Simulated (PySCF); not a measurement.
## Electronic structure of C$_{5}$H$_{5}$BrF$_{2}$O in real space

The calculation's input:

```
{"job": {"kind": "uv", "xc": "CAM-B3LYP", "basis": "def2-SVPD", "nstates": 8, "ntriplets": 3}, "charge": 0, "multiplicity": 1}
F     -3.203981     1.711796    -0.268044
C     -2.241023     0.865418     0.056966
C     -1.099971     0.313209    -0.199204
O     -0.007208     0.159650    -0.951698
C      1.023648    -0.611721    -0.375582
C      1.909754     0.255870     0.516074
F      1.257606     0.606324     1.647404
Br     3.507294    -0.749720     1.022890
C     -1.829361    -0.196798     1.031576
H      0.615923    -1.439948     0.217172
H      1.620285    -1.004624    -1.202920
H      2.235650     1.173503     0.014772
H     -1.474685     0.085350     2.017907
H     -2.314607    -1.168782     1.010572
```

Command:

```sh
OMP_NUM_THREADS=1 python probes_run.py task.json out
```

Geometry: GFN2-xTB.

Level of theory: CAM-B3LYP/def2-SVPD, SCF density, gas phase (PySCF).

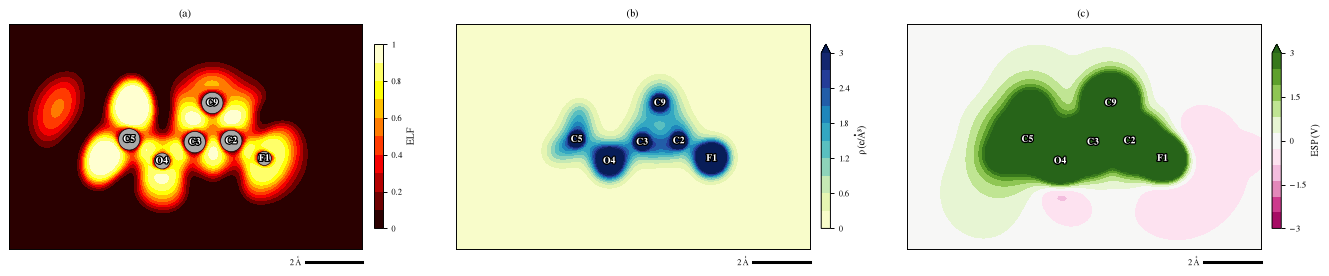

Figure 1. (a) ELF; (b) total electron density; (c) electrostatic potential on the plane of atoms F1, C2 and C9. Grey discs cover the atomic cores in the ELF map.

**Read the bonding off the picture.**

The section cuts through F, C and O sites.
C–C (1.29 Å): ρ is about 2.2 e/Å³ halfway; the ELF peaks at about 0.80 between the atoms: a short, multiple covalent bond.
C–F (1.32 Å): the density is about 2.4 e/Å³ at the midpoint; the ELF peaks at about 0.85 between the atoms: a polar covalent bond.
C–O (1.34 Å): ρ is about 2.4 e/Å³ halfway; the ELF peaks at about 0.90 between the atoms (a shared but strongly polarised pair).
C–O (1.41 Å): the density is about 2.1 e/Å³ at the midpoint, with its minimum of 1.7 e/Å³ about 0.5 Å from C; the ELF peaks at about 0.90 between the atoms; a shared but strongly polarised pair.
C–C (1.50 Å): ρ at the midpoint is about 1.6 e/Å³; the ELF peaks at about 0.85 between the atoms; a shared electron pair.
The ELF also peaks beside O4 and F1, away from the bonds: lone-pair regions.
In this plane, outside the dense part of the molecule, the potential is most negative (−0.9 V) near O4.

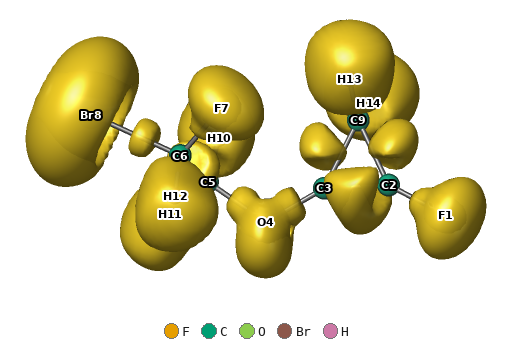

Figure 2. Isosurface of the electron localisation function at 0.75 (yellow), seen across its widest extent. Core shells and regions of very low density are left out.

**Where are the electrons localised?**

At this value the surface marks out one region between bonded Br–C atoms (shared pairs), four regions between bonded C–C atoms (shared pairs), five regions around hydrogen nuclei, two regions on F in which the atom's valence shell and bonds are merged, one region on O in which the atom's valence shell and bonds are merged and one ring or bowl of non-bonding electrons around Br.

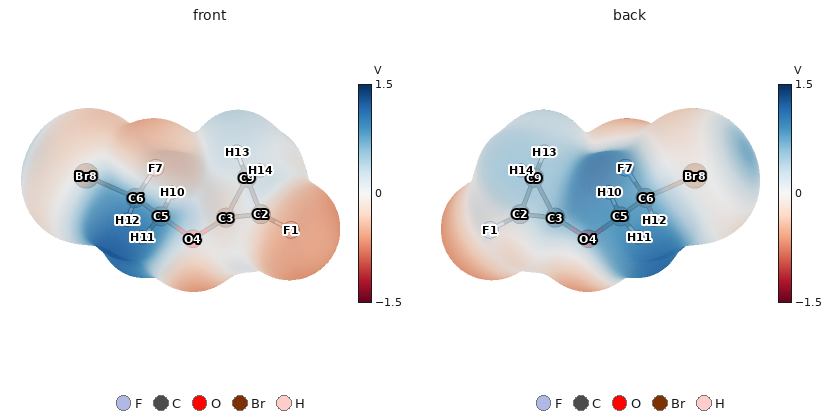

Figure 3. The molecular electrostatic potential painted on the density surface at 0.001 e/bohr³, seen from the front and from behind; red is negative and blue positive.

**Where is the surface potential most negative and most positive?**

The most negative region (about −0.6 V, or −14 kcal/mol for a unit charge) lies over F1 and O4, the most positive (about +1.2 V, or +28 kcal/mol for a unit charge) over C5, C6 and H12. Br8 shows a σ-hole: about +0.7 V, or +16 kcal/mol for a unit charge at the tip opposite its bond, against about −0.1 V on its flanks.

**What dipole moment does the calculation give?**

Its dipole moment is 1.89 D.

The TDDFT CAM-B3LYP/def2-SVPD run behind this (14 atoms in its input) took 3.2 min of wall time on one thread of Arm Neoverse V1, with a peak memory of 1.2 GiB. The host was shared with other jobs, which can slow a run.
